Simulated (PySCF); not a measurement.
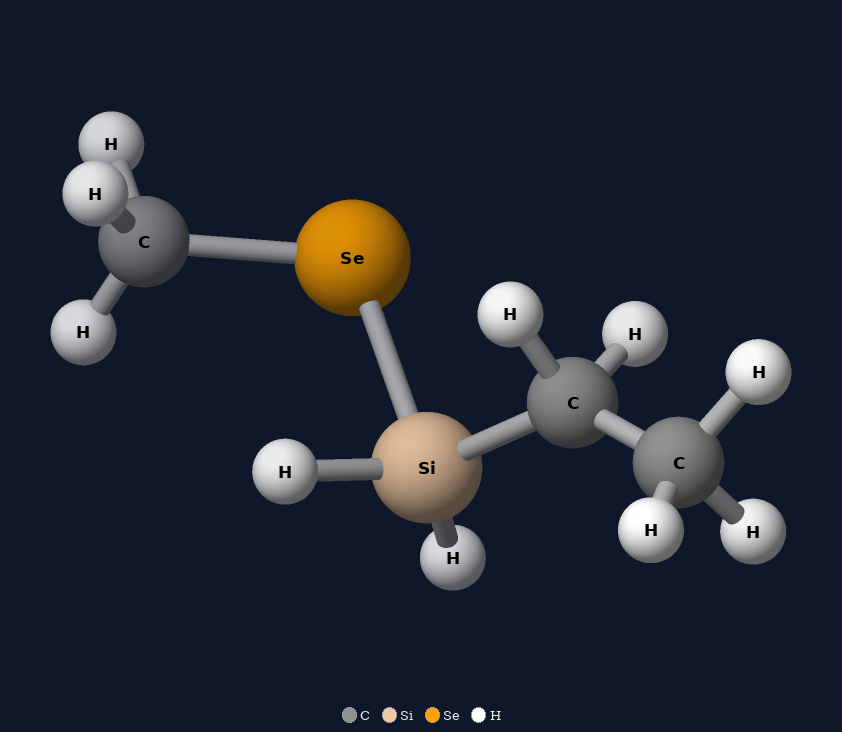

Geometry: a frame of a GFN2-xTB molecular-dynamics simulation, not a minimum. Level of theory: PBE0/pcSseg-1, gas phase (PySCF 2.14.0).

> Give the dipole moment at this level.

1.51 D.

> What is the HOMO energy (Kohn–Sham orbital)?

−6.16 eV.

> What is the HOMO–LUMO gap?

6.15 eV.

Time and hardware: the PBE0/pcSseg-1 NMR shielding run behind this (15 atoms in its input) took 46 s on one thread (processor not recorded).
